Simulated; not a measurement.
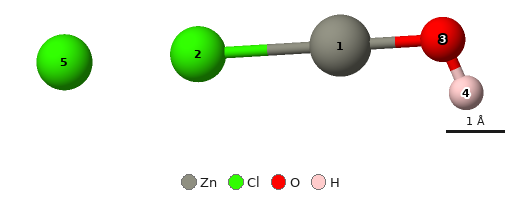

The starting structure (ball-and-stick view, seen on its broad side; atoms are numbered from 1 in the order of the input). Sticks mark near contacts. Bond lengths as drawn: Cl–Zn 2.49 Å, H–O 1.01 Å and O–Zn 1.79 Å.

## Run report: ZnHCl$_{2}$O, geometry relaxation

- system: ZnHCl$_{2}$O, multiplicity 2
- method: UHF/def2-SVP

The input holds or restrains some coordinates. It belongs to a series of runs on one base structure; here: pulled along the bonds that form and break, towards end A. Figures and captions count atoms from 1; the log counts them from 0 in places.

**Input file**
```yaml
crystal:
  periodic: [false, false, false]
  atoms:
    - { symbol: Zn, position_ang: [0.0, 0.0, 0.0] }
    - { symbol: Cl, position_ang: [0.0, 0.0, 2.49] }
    - { symbol: O, position_ang: [0.0, 0.0, -1.79] }
    - { symbol: H, position_ang: [0.2547, -0.9174, -2.1271] }
    - { symbol: Cl, position_ang: [0.0, 0.0, 4.83] }
magnetization:
  spin_polarized: true
  initial_magnetization: 1
basis:
  gaussian: { orbitals: def2-SVP }
hamiltonian:
  xc: hf
relax:
  f_tol: 0.15
  max_steps: 25
  restrain:
    - { distance: [1, 4], at: 3.24, k: 30.0 }
    - { distance: [0, 1], at: 2.24, k: 30.0 }
output:
  orbitals: {}
```

Machine: 2 threads of Arm Neoverse V1, 24 GiB of memory available, shared host.

Launched with:
```bash
dft run input.yaml --threads 2 --pin off --max-ram 3072MiB --backend cpu --events-out ev --progress --plain --runs-dir out
```

**Log**
```
The last accepted step is kept in [file] (removed where the run ends without a failure and the disk answers)
Engine: dft, aarch64-unknown-linux-gnu
Functional definition: HF
  exchange = exact_x
  correlation = 0
847 factors; integrals over basis functions are off by at most 3.9e-4 eV
mean field evaluation 1: about -75416.2296 eV, gradient 2.7e1 eV
mean field evaluation 2: about -75416.2373 eV, gradient 2.7e1 eV
mean field evaluation 4: about -75419.6853 eV, gradient 2.9e0 eV
mean field evaluation 8: about -75419.8827 eV, gradient 1.1e-1 eV
mean field evaluation 16: about -75419.3660 eV, gradient 1.8e0 eV
mean field evaluation 32: about -75419.1444 eV, gradient 5.0e0 eV
mean field evaluation 64: about -75418.6653 eV, gradient 1.9e0 eV
mean field -75419.88239691 eV, -2771.6295566540 hartree, gradient 2.5e-5 eV, S^2 0.777985; 3 other end points of the search recorded, 0 dependent functions left out
the calculation of the forces begins
reference -75419.88239691 eV, -2771.6295566540 hartree; 37, 36 occupied and 49, 50 virtual orbitals, 847 factors
relax step   1: F+E_penalty+E_count = -75419.88239691 eV  Δ(F+E_penalty+E_count) = +0.000e0 eV  max|allowed force component| = 4.993e0 eV/Å  E_restraint = 13.08750000 eV  max|allowed force component, restraints' pulls added| = 3.949e1 eV/Å  Δτ_max = 0.0000 Å  (201 SCF iters, accepted)
  distance Cl 1 - Cl 4 = 2.3400 Å
  distance Zn 0 - Cl 1 = 2.4900 Å
these checks for a lower state are left out or cut short: starts, cluster_reference, orbital_swaps, neighbouring_geometries, increment
847 factors; integrals over basis functions are off by at most 2.5e-4 eV
mean field -75421.02555492 eV, -2771.6715669359 hartree, gradient 1.3e-5 eV, S^2 0.757117; 0 other end points of the search recorded, 0 dependent functions left out
the calculation of the forces begins
reference -75421.02555492 eV, -2771.6715669359 hartree; 37, 36 occupied and 49, 50 virtual orbitals, 847 factors
relax step   2: F+E_penalty+E_count = -75421.02555492 eV  Δ(F+E_penalty+E_count) = -1.143e0 eV  max|allowed force component| = 2.459e0 eV/Å  E_restraint = 4.30031853 eV  max|allowed force component, restraints' pulls added| = 1.962e1 eV/Å  Δτ_max = 0.1950 Å  (49 SCF iters, accepted)
  distance Cl 1 - Cl 4 = 2.7059 Å
  distance Zn 0 - Cl 1 = 2.2779 Å
these checks for a lower state are left out or cut short: starts, cluster_reference, orbital_swaps, neighbouring_geometries, increment
847 factors; integrals over basis functions are off by at most 3.8e-4 eV
mean field evaluation 96: about -75421.3678 eV, gradient 2.2e-5 eV
mean field -75421.36779153 eV, -2771.6841438995 hartree, gradient 8.6e-6 eV, S^2 0.755618; 0 other end points of the search recorded, 0 dependent functions left out
the calculation of the forces begins
reference -75421.36779153 eV, -2771.6841438995 hartree; 37, 36 occupied and 49, 50 virtual orbitals, 847 factors
relax step   3: F+E_penalty+E_count = -75421.36779153 eV  Δ(F+E_penalty+E_count) = -3.422e-1 eV  max|allowed force component| = 6.083e-1 eV/Å  E_restraint = 0.65034632 eV  max|allowed force component, restraints' pulls added| = 6.057e0 eV/Å  Δτ_max = 0.1948 Å  (44 SCF iters, accepted)
  distance Cl 1 - Cl 4 = 3.0474 Å
  distance Zn 0 - Cl 1 = 2.1610 Å
these checks for a lower state are left out or cut short: starts, cluster_reference, orbital_swaps, neighbouring_geometries, increment
847 factors; integrals over basis functions are off by at most 3.3e-4 eV
mean field -75421.39093027 eV, -2771.6849942327 hartree, gradient 8.8e-6 eV, S^2 0.755489; 0 other end points of the search recorded, 0 dependent functions left out
the calculation of the forces begins
reference -75421.39093027 eV, -2771.6849942327 hartree; 37, 36 occupied and 49, 50 virtual orbitals, 847 factors
relax step   4: F+E_penalty+E_count = -75421.39093027 eV  Δ(F+E_penalty+E_count) = -2.314e-2 eV  max|allowed force component| = 1.014e0 eV/Å  E_restraint = 0.02027828 eV  max|allowed force component, restraints' pulls added| = 2.889e-1 eV/Å  Δτ_max = 0.1835 Å  (45 SCF iters, accepted)
  distance Cl 1 - Cl 4 = 3.2345 Å
  distance Zn 0 - Cl 1 = 2.2036 Å
these checks for a lower state are left out or cut short: starts, cluster_reference, orbital_swaps, neighbouring_geometries, increment
847 factors; integrals over basis functions are off by at most 3.2e-4 eV
mean field -75421.40335122 eV, -2771.6854506940 hartree, gradient 8.4e-6 eV, S^2 0.755486; 0 other end points of the search recorded, 0 dependent functions left out
the calculation of the forces begins
reference -75421.40335122 eV, -2771.6854506940 hartree; 37, 36 occupied and 49, 50 virtual orbitals, 847 factors
relax step   5: F+E_penalty+E_count = -75421.40335122 eV  Δ(F+E_penalty+E_count) = -1.242e-2 eV  max|allowed force component| = 1.059e0 eV/Å  E_restraint = 0.01548821 eV  max|allowed force component, restraints' pulls added| = 1.009e-1 eV/Å  Δτ_max = 0.0705 Å  (48 SCF iters, accepted)
  distance Cl 1 - Cl 4 = 3.2431 Å
  distance Zn 0 - Cl 1 = 2.2080 Å
847 factors; integrals over basis functions are off by at most 3.2e-4 eV
mean field evaluation 128: about -75420.0856 eV, gradient 1.9e1 eV
mean field evaluation 160: about -75421.2916 eV, gradient 1.7e-1 eV
mean field evaluation 192: about -75421.2986 eV, gradient 6.4e-1 eV
mean field evaluation 224: about -75416.8475 eV, gradient 1.8e0 eV
```

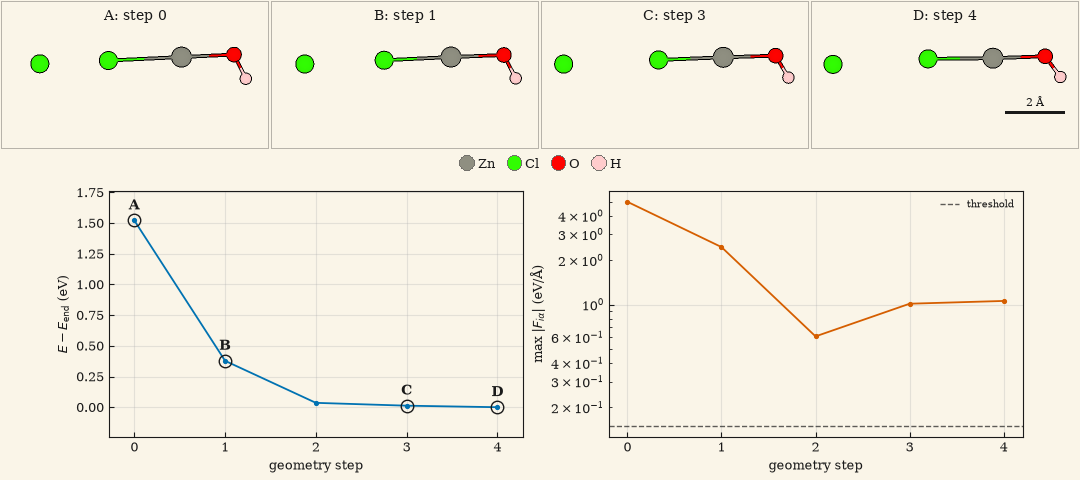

Frames of the restrained relaxation (ball-and-stick view, seen at a tilt) above the curves, on which the letters mark them (the first geometry is step 0 here and step 1 in the log).

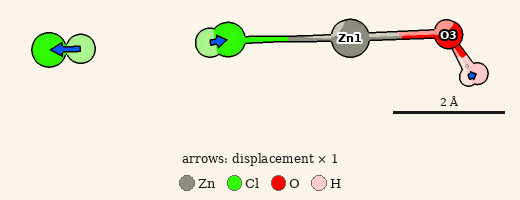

Start (faint) and end (solid) with the displacements as blue arrows, at true length (ball-and-stick view, seen at a tilt). The two geometries are laid on each other by the best rigid fit. Over 4 geometry steps the energy falls by 1.521 eV. Largest force component: 5 eV/Å at the start, 1.1 eV/Å at the end. Cl5 moves most after the best rigid fit: 0.57 Å. Largest moves by element: Cl 0.57 Å, H 0.17 Å, O 0.08 Å, Zn 0.07 Å. Among the contacts that change: Zn1–Cl2 2.490 → 2.208 Å, O3–H4 1.010 → 0.943 Å, Zn1–O3 1.790 → 1.778 Å. Among the angles that change: Zn1–O3–H4 109.5° → 119.9°. (Atoms are counted from 1 in the order of the input.)

```
mean field -75421.40335122 eV, -2771.6854506940 hartree, gradient 8.4e-6 eV, S^2 0.755486; 7 other end points of the search recorded, 0 dependent functions left out
the calculation of the forces begins
reference -75421.40335122 eV, -2771.6854506940 hartree; 37, 36 occupied and 49, 50 virtual orbitals, 847 factors
Total energy: -75421.40335122 eV, -2771.6854506940 hartree
Atom 0 at     0.012399    -0.044661    -0.047210 Å, force    -0.020403     0.073488     0.935512 eV/Å
Atom 1 at    -0.012503     0.045033     2.158846 Å, force     0.008499    -0.030612    -1.058914 eV/Å
Atom 2 at     0.018504    -0.066650    -1.825294 Å, force     0.012340    -0.044448     0.100904 eV/Å
Atom 3 at     0.238702    -0.859778    -2.285190 Å, force    -0.001208     0.004351    -0.095137 eV/Å
Atom 4 at    -0.002403     0.008655     5.401747 Å, force     0.000771    -0.002779     0.117635 eV/Å
Dipole moment:     0.083106    -0.299340    -0.376371 e Å
```

**Trajectory as extended XYZ (Å, eV, eV/Å), 5 frames, from step=1 to step=5**
```
5
Properties=species:S:1:pos:R:3:forces:R:3 step=1 energy=-75419.88240
Zn    0.0000    0.0000    0.0000   -0.0502   0.1808   2.2106
Cl    0.0000    0.0000    2.4900    0.0002  -0.0008  -4.9927
O     0.0000    0.0000   -1.7900    0.8573  -3.0879  -0.6991
H     0.2547   -0.9174   -2.1271   -0.8074   2.9083   0.7224
Cl    0.0000    0.0000    4.8300    0.0001  -0.0004   2.7588
5
Properties=species:S:1:pos:R:3:forces:R:3 step=2 energy=-75421.02556
Zn   -0.0004    0.0013    0.0171   -0.0356   0.1281   1.1586
Cl    0.0000    0.0000    2.2950   -0.0026   0.0093  -2.4594
O     0.0045   -0.0161   -1.7858    0.5277  -1.9008  -0.0015
H     0.2506   -0.9026   -2.1242   -0.4896   1.7633   0.3639
Cl    0.0000    0.0000    5.0009    0.0000   0.0001   0.9382
5
Properties=species:S:1:pos:R:3:forces:R:3 step=3 energy=-75421.36779
Zn   -0.0013    0.0048   -0.0126   -0.0327   0.1177   0.3426
Cl   -0.0002    0.0008    2.1483   -0.0059   0.0212  -0.6083
O     0.0092   -0.0331   -1.7993    0.1091  -0.3929   0.2323
H     0.2470   -0.8898   -2.1292   -0.0705   0.2539  -0.2444
Cl    0.0000    0.0000    5.1957    0.0000   0.0001   0.2778
5
Properties=species:S:1:pos:R:3:forces:R:3 step=4 energy=-75421.39093
Zn    0.0036   -0.0128   -0.0595   -0.0254   0.0914   0.9180
Cl   -0.0009    0.0032    2.1441   -0.0027   0.0096  -1.0139
O     0.0120   -0.0433   -1.8425    0.0583  -0.2099   0.1824
H     0.2441   -0.8793   -2.2177   -0.0301   0.1085  -0.2097
Cl   -0.0041    0.0148    5.3785   -0.0001   0.0004   0.1232
5
Properties=species:S:1:pos:R:3:forces:R:3 step=5 energy=-75421.40335
Zn    0.0124   -0.0447   -0.0472   -0.0204   0.0735   0.9355
Cl   -0.0125    0.0450    2.1588    0.0085  -0.0306  -1.0589
O     0.0185   -0.0667   -1.8253    0.0123  -0.0444   0.1009
H     0.2387   -0.8598   -2.2852   -0.0012   0.0044  -0.0951
Cl   -0.0024    0.0087    5.4017    0.0008  -0.0028   0.1176
```

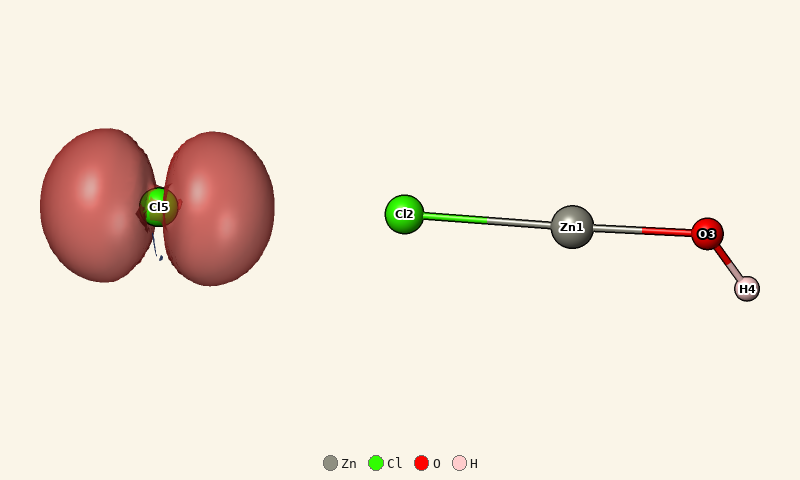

Isosurfaces of the spin density at +0.03 (red) and −0.03 e/Å³ (blue), seen at a tilt. The unpaired spin (1 electron) lies mostly on Cl5 (about 1.0), in electrons by Hirshfeld's partition.

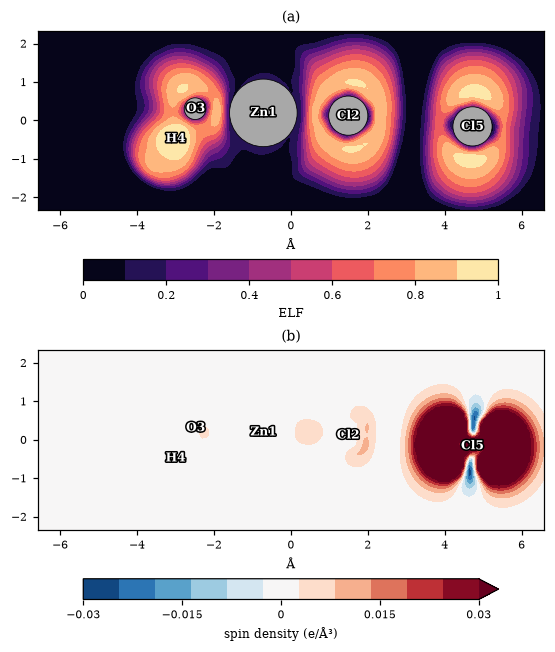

(a) ELF; (b) spin density (α minus β) on the molecular plane. Grey discs, where drawn, cover atomic cores. The section cuts through Zn, Cl, O and H sites. Zn–O (1.78 Å): the ELF peaks at about 0.85 in the valence shell of O, 0.6 Å from its nucleus, and is about 0.15 at the midpoint. Zn–Cl (2.21 Å): the ELF peaks at about 0.85 in the valence shell of Cl, 0.9 Å from its nucleus, and is about 0.45 at the midpoint. O–H (0.94 Å): the ELF climbs to about 1 towards the hydrogen, as it does in any bond to H; a covalent bond by its length. The unpaired spin (1 electron) lies mostly on Cl5 (about 1.0), in electrons by Hirshfeld's partition.

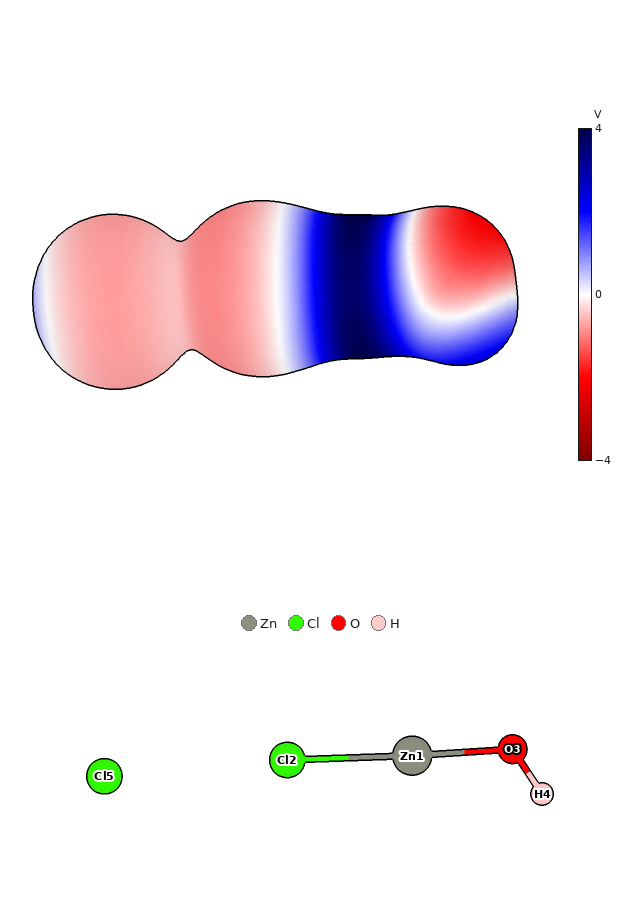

The molecular electrostatic potential painted on the density surface at 0.002 e/bohr³, seen face on; red is negative and blue positive. The bare structure is drawn below in the same view.

**Summary**

- outcome: converged under the restraints of the input
- total energy: −75421.4034 eV
- mean-field energy: −75421.4034 eV
- ⟨S²⟩: 0.755
- largest force (length of the vector) at the end, held atoms and coordinates included: 1.059 eV/Å
- wall time: 20 s (CPU time 37 s)
- peak memory: 0.26 GiB
